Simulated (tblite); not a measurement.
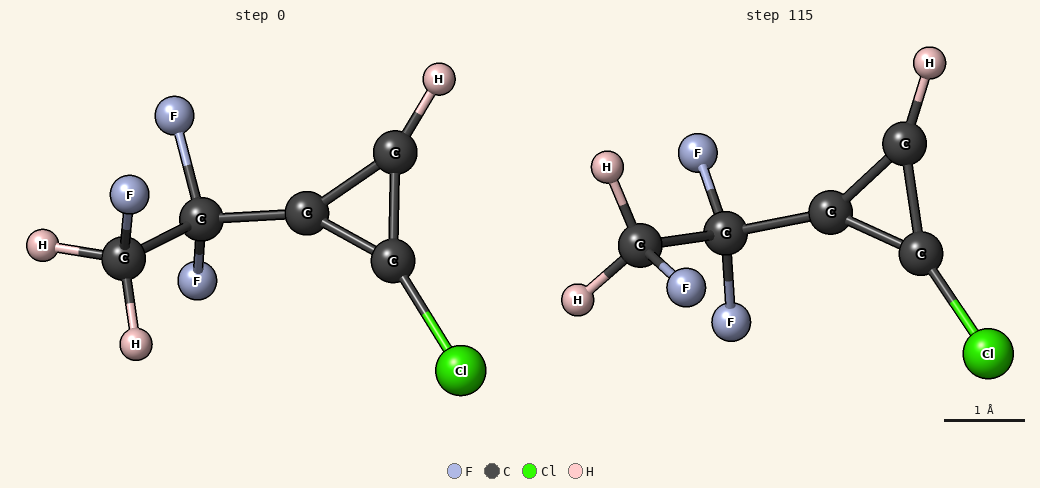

The structure of C$_{5}$H$_{3}$ClF$_{3}$ (charge +1) before (left) and after (right) a relaxation, at one scale.

Style: ball-and-stick. Shown at a tilt.

Method: GFN2-xTB geometry optimisation, gas phase in tblite. 

> Describe what moved and what it gained.

The atom that moves furthest after the best rigid fit is an H atom (1.33 Å). By element the largest moves are H 1.33 Å, F 1.25 Å, Cl 0.28 Å, C 0.21 Å. Near-neighbour distances that change, for instance: C–Cl 1.755 → 1.600 Å, C–F 1.383 → 1.343 Å, C–C 1.395 → 1.370 Å, C–C 1.465 → 1.486 Å. Bond angles that change, for instance: C–C–Cl 146.6° → 151.9°, C–C–H 104.3° → 109.6°, F–C–C 105.9° → 111.0°. Among other motions, torsion angles change about C–C by about 85°, C–C by about 30°. After 115 geometry steps the energy has fallen by 13.1 kcal/mol.

The GFN2-xTB geometry optimisation behind this (12 atoms in its input) took 0.67 s on one thread of Arm Neoverse V2, with a peak memory of 0.18 GiB. The host was shared, so the time is rough.
